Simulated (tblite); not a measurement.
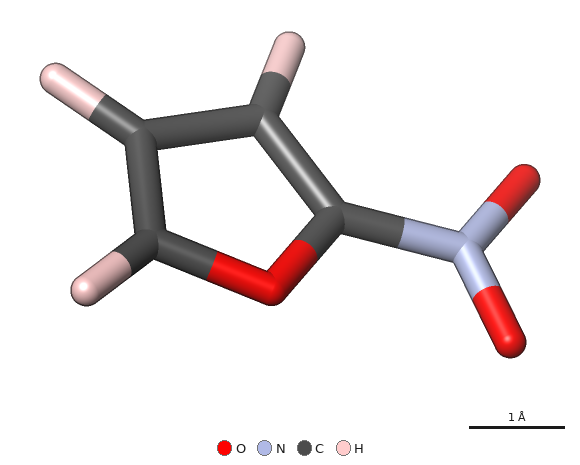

C₄H₃NO₃, before the relaxation. A stick model, seen from a free direction.

These are results of tblite, GFN2-xTB geometry optimisation, gas phase, not measurements.

```xyz
11

O     2.5848   -1.1134   -0.5066
N     2.0288   -0.1068   -0.0271
O     2.6280    0.8575    0.4831
C     0.6054   -0.0476   -0.0259
C    -0.2739    0.8963    0.4489
C    -1.5699    0.3835    0.1569
C    -1.3746   -0.8359   -0.4514
O    -0.0411   -1.1128   -0.5564
H    -0.0108    1.8327    0.9160
H    -2.5238    0.8454    0.3762
H    -2.0477   -1.5962   -0.8396
```

Q: What does the optimiser find from here?

A: Over 17 geometry steps the energy falls by 0.127 eV. O3 moves most after the best rigid fit: 0.053 Å. Largest moves by element: O 0.053 Å, H 0.038 Å, C 0.030 Å, N 0.013 Å. Some distances before and after: C7–O8 1.366 → 1.330 Å, O1–N2 1.246 → 1.211 Å, N2–O3 1.245 → 1.215 Å, C5–C6 1.424 → 1.407 Å. Bond angles that change, for instance: N2–C4–O8 116.4° → 119.1°, C6–C7–H11 133.6° → 131.5°. Cost: 0.06 s on 1 thread of Arm Neoverse V2 (shared host).

History of the run:

```
step  E − E(0), eV
   0        0.0000
   1       -0.0977
   2       -0.1116
   3       -0.1197
   4       -0.1222
   5       -0.1237
   6       -0.1249
   7       -0.1253
   8       -0.1255
   9       -0.1257
  10       -0.1259
  11       -0.1261
  12       -0.1263
  13       -0.1266
  14       -0.1269
  15       -0.1271
  16       -0.1271
  17       -0.1271
```

The structure at the end:

```xyz
11

O     2.5757   -1.0705   -0.4906
N     2.0223   -0.1039   -0.0160
O     2.5749    0.8595    0.4774
C     0.6065   -0.0769   -0.0292
C    -0.2653    0.8802    0.4339
C    -1.5495    0.3762    0.1572
C    -1.3577   -0.8369   -0.4479
O    -0.0618   -1.1151   -0.5632
H    -0.0005    1.8055    0.9022
H    -2.4859    0.8457    0.3756
H    -2.0532   -1.5611   -0.8253
```

After the run, drawn alike:

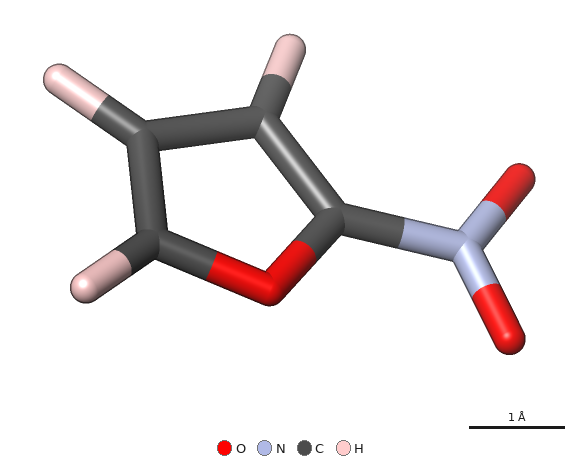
